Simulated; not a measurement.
# F···COS (SMILES [F-].O=C=S) (charge −1): what the fields show

| atom | x (Å) | y (Å) | z (Å) |
| --- | --- | --- | --- |
| F | 0.9183 | -0.1645 | -2.5725 |
| O | -0.7486 | 0.1348 | 2.0871 |
| C | -0.3513 | 0.0629 | 0.9850 |
| S | 0.1817 | -0.0332 | -0.4995 |

Geometry: PBE0-D4/def2-TZVPD.

All numbers below come from RKS PBE0-D4/def2-TZVPPD.

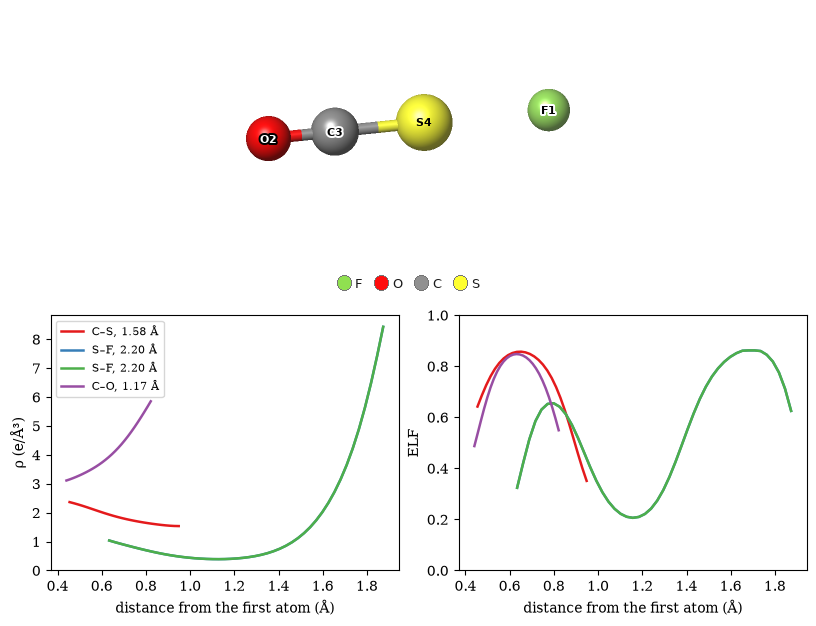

Figure 1. Total electron density and ELF along straight lines between neighbouring atoms. The curves leave out the atomic cores. The structure is drawn too.

> What can be read from the curves?

C–S (1.58 Å): the density is about 1.7 e/Å³ at the midpoint; the ELF peaks at about 0.85 between the atoms: a covalent bond.


C–O (1.17 Å): the density is about 3.7 e/Å³ at the midpoint; the ELF peaks at about 0.85 between the atoms: a short, multiple covalent bond.

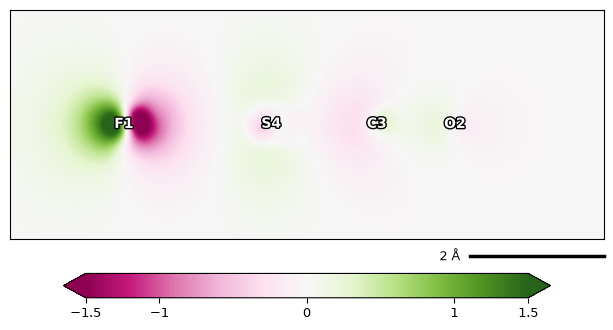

Figure 2. The HOMO on a plane that holds the molecular axis (values in Å⁻³ᐟ²; the overall sign is arbitrary).

> What is the character of this orbital?

By Hirshfeld shares it lies mainly on F1 (about 85 %) and S4 (about 15 %); it is of σ type; largely a lone pair of F1. Its energy is −1.99 eV.

Run time: the PBE0-D4/def2-TZVPPD run behind this (4 atoms in its input) took 2 s of wall time on 2 threads of Arm Neoverse V1. Launch command: `dft run in.yaml --threads 2 --pin off --events-out ev --progress --plain --max-ram 5222MiB`. The host was shared, so the time is rough. The program was a development build.
